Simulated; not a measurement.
# SnPbSe2: levels at named points

Aim: the gap, band edges and levels at named points of SnPbSe2.

Method: DFT PBE+D3(BJ), scalar-relativistic, plane waves, PAW.

That is the level of the relaxation; later steps name their own.

## (1) The system as given

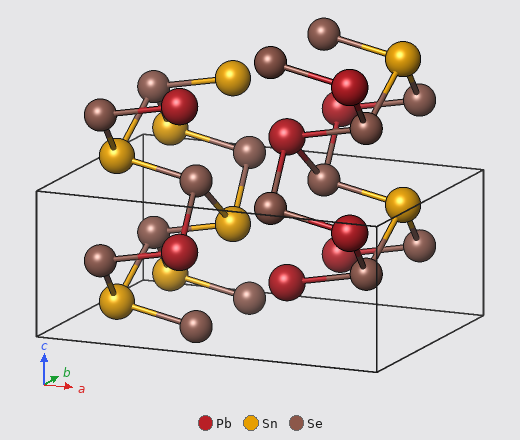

Start, viewed slightly off an axis; lead red, tin amber, selenium brown. 1×1×2 cells are drawn.

As a file:

```cif
data_structure
_symmetry_space_group_name_H-M 'P 1'
_symmetry_Int_Tables_number 1
_cell_length_a 11.9420
_cell_length_b 8.4488
_cell_length_c 4.8127
_cell_angle_alpha 90.000
_cell_angle_beta 90.000
_cell_angle_gamma 90.000
_cell_volume 485.58
loop_
_atom_site_label
_atom_site_type_symbol
_atom_site_fract_x
_atom_site_fract_y
_atom_site_fract_z
_atom_site_occupancy
Pb1 Pb 0.61879 0.37500 0.37655 1
Pb2 Pb 0.61879 0.87500 0.37655 1
Pb3 Pb 0.88121 0.12500 0.87655 1
Sn1 Sn 0.88121 0.62500 0.87655 1
Pb4 Pb 0.38121 0.12500 0.62345 1
Sn2 Sn 0.38121 0.62500 0.62345 1
Sn3 Sn 0.11879 0.37500 0.12345 1
Sn4 Sn 0.11879 0.87500 0.12345 1
Se1 Se 0.14855 0.12500 0.50918 1
Se2 Se 0.14855 0.62500 0.50918 1
Se3 Se 0.64855 0.12500 0.99082 1
Se4 Se 0.64855 0.62500 0.99082 1
Se5 Se 0.35145 0.37500 0.00918 1
Se6 Se 0.35145 0.87500 0.00918 1
Se7 Se 0.85145 0.37500 0.49082 1
Se8 Se 0.85145 0.87500 0.49082 1
```

## (2) Quick check of gap, pressure and forces

input.yaml

```yaml
crystal:
  lattice:
    - [11.94195551, 0.0, 0.0]
    - [0.0, 8.4488286, 0.0]
    - [0.0, 0.0, 4.81274186]
  atoms:
    - { symbol: Pb, position: [0.61878685, 0.375, 0.3765543] }
    - { symbol: Pb, position: [0.61878685, 0.875, 0.3765543] }
    - { symbol: Pb, position: [0.88121315, 0.125, 0.8765543] }
    - { symbol: Sn, position: [0.88121315, 0.625, 0.8765543] }
    - { symbol: Pb, position: [0.38121315, 0.125, 0.6234457] }
    - { symbol: Sn, position: [0.38121315, 0.625, 0.6234457] }
    - { symbol: Sn, position: [0.11878685, 0.375, 0.1234457] }
    - { symbol: Sn, position: [0.11878685, 0.875, 0.1234457] }
    - { symbol: Se, position: [0.14855303, 0.125, 0.5091818] }
    - { symbol: Se, position: [0.14855303, 0.625, 0.5091818] }
    - { symbol: Se, position: [0.64855303, 0.125, 0.9908182] }
    - { symbol: Se, position: [0.64855303, 0.625, 0.9908182] }
    - { symbol: Se, position: [0.35144697, 0.375, 0.0091818] }
    - { symbol: Se, position: [0.35144697, 0.875, 0.0091818] }
    - { symbol: Se, position: [0.85144697, 0.375, 0.4908182] }
    - { symbol: Se, position: [0.85144697, 0.875, 0.4908182] }
basis:
  ecutwfc: 420
kpoints:
  mp_grid: { grid: [2, 2, 4] }
hamiltonian:
  xc: pbe
  dispersion: d3bj
scf:
  occupations: { method: gaussian, width: 0.1 }
output:
  forces: true
  stress: true
  eigenvalues: true
```

Launch:

```console
dft run input.yaml --threads 4 --pin off --max-ram 10240MiB --backend cpu --events-out ev --progress --plain --runs-dir out
```

The program printed, cut to the lines that bear on the results:

```text
[...]
SCF converged after 8 iterations
Free energy (F): -115487.911869 eV
[...]
E sigma→0 (E₀):  -115487.911869 eV
Fermi energy:    7.931118 eV
[...]
--- Forces (eV/Å), atoms counted from 1 ---
  atom   1  Pb    -0.02361469     0.01012291     0.19117817
  atom   2  Pb    -0.02361469    -0.01012291     0.19117817
  atom   3  Pb     0.06598729     0.00000000     0.19743979
  atom   4  Sn    -0.37330367     0.00000000    -0.19621552
  atom   5  Pb     0.09742942     0.00000000    -0.20321634
  atom   6  Sn    -0.38080251     0.00000000     0.20602392
  atom   7  Sn     0.31813383     0.02159701     0.18445012
  atom   8  Sn     0.31813383    -0.02159701     0.18445012
[...]
--- Stress (GPa, compression-positive) ---
       -0.502264       0.000000      -0.001788
        0.000000      -0.288967       0.000000
       -0.001788       0.000000      -1.683186
  P = ⅓ Tr σ = -0.8248 GPa (-8.248 kbar)
--- Band table (eV; the first three rows and the last of 12) ---
[...]
```

Wall time 34 s (4 threads of Intel Xeon at 2.50GHz (Skylake/Cascade Lake), shared host); peak memory 1.8 GiB.

Read-out: pressure -0.8 GPa, largest force 0.43 eV/Å, gap on this mesh 1.34 eV. By this gap the next run takes a mesh of 4×4×6 and a smearing of 0.02 eV.

[end of part 1 of 4]
